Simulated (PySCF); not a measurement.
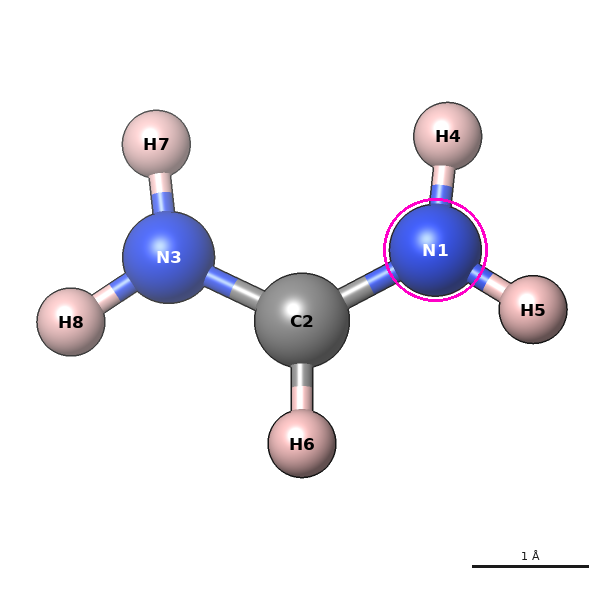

Orthographic view. Atoms fade into the background with distance from the viewer. The species has charge +1 and is a spin singlet. Computed geometry: PBE0-D3(BJ)/def2-SVP optimisation. No frequency run is at hand to confirm it as a minimum.

Q: Name the neighbours of the circled atom.

A: The circled atom is N1; it is bonded to C2, H4, H5.

Q: Which two atoms are farthest apart in space?

A: H5 and H8, 4.03 Å.

Q: What is the shortest path along bonds from the circled atom to H7?

A: N1–C2–N3–H7, 3 bonds; through space the two are 2.64 Å apart.

Timing: the PBE0-D3(BJ)/def2-SVP geometry optimisation behind this (8 atoms in its input) took 7.6 s of wall time on one thread of Intel Xeon 6975P-C, with a peak memory of 0.3 GiB. The host was shared, so the time is rough.
